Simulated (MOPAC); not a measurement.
# C3GaN3 (Ga(CN)3): levels of theory compared

Aim: a comparison of 5 runs (AM1, MNDO, PM6, PM6-D3H4, PM7) of C3GaN3 (Ga(CN)3). 

The calculation is run with MOPAC 23.2.5.

## (1) The system as given

C3GaN3 has 7 atoms, charge 0, and is taken as a singlet. As SMILES, `N#[C][Ga]([C]#N)[C]#N`. The shape comes from GFN2-xTB, which is rough for such elements, and wasn't checked as a minimum.

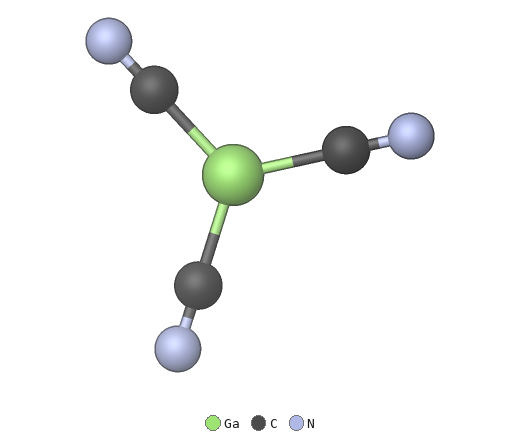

Viewed from a chosen angle; gallium green, carbon dark grey, nitrogen light blue.

## (2) Energy and gradient at AM1 (run 1)

Input file calc.mop:

```
AM1 DISP GRADIENTS BONDS 1SCF AUX(PRECISION=6) THREADS=1
gradient of C3GaN3

Ga -0.004530 1 0.002620 1 -0.008970 1
C 1.990520 1 0.017690 1 -0.001700 1
N 3.137310 1 0.016740 1 0.004630 1
C -1.014390 1 1.723650 1 -0.011630 1
N -1.590280 1 2.715320 1 -0.014100 1
C -0.980710 1 -1.736950 1 0.009720 1
N -1.537930 1 -2.739060 1 0.022050 1
```

Command:

```console
$ mopac calc.mop
```

calc.out:

```text
MOPAC v23.2.5
AM1 CALCULATION RESULTS

 *  AM1        - The AM1 Hamiltonian to be used
 *  1SCF       - DO 1 SCF AND THEN STOP
 *  THREADS=1  - MULTI-THREADING NOT USED
 *  AUX        - OUTPUT AUXILIARY INFORMATION
 *  GRADIENTS  - ALL GRADIENTS TO BE PRINTED
 *  DISP       - PRINT DISPERSION AND HYDROGEN BOND ENERGIES
 *  BONDS      - FINAL BOND-ORDER MATRIX TO BE PRINTED
AM1 DISP GRADIENTS BONDS 1SCF AUX(PRECISION=6) THREADS=1
 gradient of C3GaN3

   ATOM   CHEMICAL          X               Y               Z
  NUMBER   SYMBOL      (ANGSTROMS)     (ANGSTROMS)     (ANGSTROMS)

[... 37 lines left out ...]
          TOTAL ENERGY            =     -24462.00036 KCAL/MOL = ELECTRONIC ENERGY + CORE-CORE REPULSION
[... 3 lines left out ...]
                              SUM =        134.78883 KCAL/MOL = FINAL HEAT OF FORMATION
[... 2 lines left out ...]
          ELECTRONIC ENERGY       =      -2812.62081 EV
[... 35 lines left out ...]
       FINAL  POINT  AND  DERIVATIVES
[... 65 lines left out ...]
 DIPOLE           X         Y         Z       TOTAL
[... 15 lines left out ...]
          BONDING CONTRIBUTION OF EACH M.O.

  1.3822  1.3819  1.3505  1.0832  1.0828  0.7232  2.2146  1.7077  1.7074  2.0051
  2.0633  2.0633  1.5055  1.5044  1.4332 -0.6203 -0.8956 -2.0985 -2.0985 -1.9347
 -1.9347 -1.9803 -1.9729 -1.9730 -1.8515 -1.9490 -1.9495 -1.9496

            (VALENCIES)   BOND ORDERS

     1 Ga     (2.772)     2  C 0.812     6  C 0.812     4  C 0.811     7  N 0.112     5  N 0.112     3  N 0.112

     2  C     (3.782)     3  N 2.894     1 Ga 0.812     6  C 0.030     4  C 0.030
[... 9 lines of this table left out ...]
     7  N     (3.031)     6  C 2.894     1 Ga 0.112

 *                    *
 * JOB ENDED NORMALLY *
 *                    *

 TOTAL JOB TIME:             0.02 SECONDS

 == MOPAC DONE ==
```

It took 0.04 s on 1 thread of Arm Neoverse N1, shared host.

## (3) Energy and gradient at MNDO (run 2)

Input file c3gan3.mop:

```
MNDO 1SCF BONDS DISP GRADIENTS AUX(PRECISION=6) THREADS=1
Ga(CN)3

Ga -0.004530 1 0.002620 1 -0.008970 1
C 1.990520 1 0.017690 1 -0.001700 1
N 3.137310 1 0.016740 1 0.004630 1
C -1.014390 1 1.723650 1 -0.011630 1
N -1.590280 1 2.715320 1 -0.014100 1
C -0.980710 1 -1.736950 1 0.009720 1
N -1.537930 1 -2.739060 1 0.022050 1
```

Command:

```console
$ mopac c3gan3.mop
```

c3gan3.out:

```text
MOPAC v23.2.5
MNDO CALCULATION RESULTS

 *  MNDO       - The MNDO Hamiltonian to be used
 *  1SCF       - DO 1 SCF AND THEN STOP
 *  THREADS=1  - MULTI-THREADING NOT USED
 *  AUX        - OUTPUT AUXILIARY INFORMATION
 *  GRADIENTS  - ALL GRADIENTS TO BE PRINTED
 *  DISP       - PRINT DISPERSION AND HYDROGEN BOND ENERGIES
 *  BONDS      - FINAL BOND-ORDER MATRIX TO BE PRINTED
MNDO 1SCF BONDS DISP GRADIENTS AUX(PRECISION=6) THREADS=1
 Ga(CN)3

   ATOM   CHEMICAL          X               Y               Z
  NUMBER   SYMBOL      (ANGSTROMS)     (ANGSTROMS)     (ANGSTROMS)

[... 37 lines left out ...]
          TOTAL ENERGY            =     -24447.98703 KCAL/MOL = ELECTRONIC ENERGY + CORE-CORE REPULSION
[... 3 lines left out ...]
                              SUM =        119.80243 KCAL/MOL = FINAL HEAT OF FORMATION
[... 2 lines left out ...]
          ELECTRONIC ENERGY       =      -2803.25606 EV
[... 35 lines left out ...]
       FINAL  POINT  AND  DERIVATIVES
[... 65 lines left out ...]
 DIPOLE           X         Y         Z       TOTAL
[... 15 lines left out ...]
          BONDING CONTRIBUTION OF EACH M.O.

  1.3901  1.3779  1.3778  1.1332  1.1317  0.8326  1.6106  1.6118  2.0310  1.5589
  2.0069  2.0069  1.9920  1.6008  1.6003 -1.8049 -0.3323 -1.8296 -1.8308 -1.9778
 -1.9778 -1.9839 -1.9433 -1.9424 -1.7784 -1.9519 -1.9519 -1.9574

            (VALENCIES)   BOND ORDERS

     1 Ga     (2.753)     2  C 0.840     6  C 0.840     4  C 0.840     5  N 0.078     7  N 0.078     3  N 0.078

     2  C     (3.798)     3  N 2.948     1 Ga 0.840
[... 9 lines of this table left out ...]
     7  N     (3.038)     6  C 2.948     1 Ga 0.078

 *                    *
 * JOB ENDED NORMALLY *
 *                    *

 TOTAL JOB TIME:             0.02 SECONDS

 == MOPAC DONE ==
```

Run time: 0.04 s. Hardware: 1 thread of Arm Neoverse N1, shared host.

Runs 3 to 4 aren't shown in full; the table further down has their settings and results.

## (4) Energy and gradient at PM7 (run 5)

Input file job.mop:

```
PM7 1SCF DISP GRADIENTS BONDS AUX(PRECISION=9) THREADS=1
Ga(CN)3, PM7

Ga -0.004530 1 0.002620 1 -0.008970 1
C 1.990520 1 0.017690 1 -0.001700 1
N 3.137310 1 0.016740 1 0.004630 1
C -1.014390 1 1.723650 1 -0.011630 1
N -1.590280 1 2.715320 1 -0.014100 1
C -0.980710 1 -1.736950 1 0.009720 1
N -1.537930 1 -2.739060 1 0.022050 1
```

Command:

```console
$ mopac job.mop
```

job.out:

```text
MOPAC v23.2.5
PM7 CALCULATION RESULTS

 *  PM7        - The PM7 Hamiltonian to be used
 *  1SCF       - DO 1 SCF AND THEN STOP
 *  THREADS=1  - MULTI-THREADING NOT USED
 *  AUX        - OUTPUT AUXILIARY INFORMATION
 *  GRADIENTS  - ALL GRADIENTS TO BE PRINTED
 *  DISP       - PRINT DISPERSION AND HYDROGEN BOND ENERGIES
 *  BONDS      - FINAL BOND-ORDER MATRIX TO BE PRINTED
PM7 1SCF DISP GRADIENTS BONDS AUX(PRECISION=9) THREADS=1
 Ga(CN)3, PM7

   ATOM   CHEMICAL          X               Y               Z
  NUMBER   SYMBOL      (ANGSTROMS)     (ANGSTROMS)     (ANGSTROMS)

[... 37 lines left out ...]
          TOTAL ENERGY            =     -22700.57103 KCAL/MOL = ELECTRONIC ENERGY + CORE-CORE REPULSION
[... 3 lines left out ...]
                              SUM =        109.34967 KCAL/MOL = FINAL HEAT OF FORMATION
[... 2 lines left out ...]
          ELECTRONIC ENERGY       =      -2729.19980 EV
[... 35 lines left out ...]
       FINAL  POINT  AND  DERIVATIVES
[... 65 lines left out ...]
 DIPOLE           X         Y         Z       TOTAL
[... 15 lines left out ...]
          BONDING CONTRIBUTION OF EACH M.O.

  1.3052  1.3053  1.3051  1.4986  1.2015  1.1999  2.0317  0.8515  1.9361  1.9537
  2.0036  2.0036  1.9944  1.3448  1.3452 -0.3563 -1.6692 -1.6685 -2.4261 -1.9851
 -1.9851 -1.9891 -1.8159 -1.7249 -1.8032 -1.9556 -1.9556 -1.9454

            (VALENCIES)   BOND ORDERS

     1 Ga     (2.622)     4  C 0.838     6  C 0.838     2  C 0.837     5  N 0.037     7  N 0.036     3  N 0.036

     2  C     (3.873)     3  N 2.967     1 Ga 0.837     6  C 0.030     4  C 0.030
[... 9 lines of this table left out ...]
     7  N     (3.013)     6  C 2.967     1 Ga 0.036

 *                    *
 * JOB ENDED NORMALLY *
 *                    *

 TOTAL JOB TIME:             0.02 SECONDS

 == MOPAC DONE ==
```

Run time: 0.04 s. Hardware: 1 thread of Arm Neoverse N1, shared host.

## (5) The series

| run | level | heat of formation (kcal/mol) | dipole moment (D) | HOMO energy (eV) | LUMO energy (eV) | wall time |
| --- | --- | --- | --- | --- | --- | --- |
| 1 | AM1 | 134.79 | 0.04 | -12.83 | -4.29 | 0.04 s |
| 2 | MNDO | 119.80 | 0.07 | -13.32 | -2.45 | 0.04 s |
| 3 | PM6 | 106.80 | 0.05 | -12.65 | -2.40 | 0.04 s |
| 4 | PM6-D3H4 | 106.43 | 0.05 | -12.65 | -2.40 | 0.04 s |
| 5 | PM7 | 109.35 | 0.07 | -12.80 | -1.61 | 0.04 s |

## (6) What came out

```
                       quantity           value
            run 5: total energy    -36.17566 Eh
           run 5: dipole moment          0.07 D
             run 5: HOMO energy       -12.80 eV
             run 5: LUMO energy        -1.61 eV
           run 5: HOMO–LUMO gap        11.19 eV
       run 5: dispersion energy    -2.76 kJ/mol
       run 5: heat of formation  109.3 kcal/mol
run 5: largest force on an atom      2.505 eV/Å
```

In words: The dipole moment runs from 0.04 D (AM1) to 0.07 D (MNDO). The HOMO–LUMO gap runs from 8.54 eV (AM1) to 11.19 eV (PM7). All runs together took 0.2 s, the longest 0.04 s.
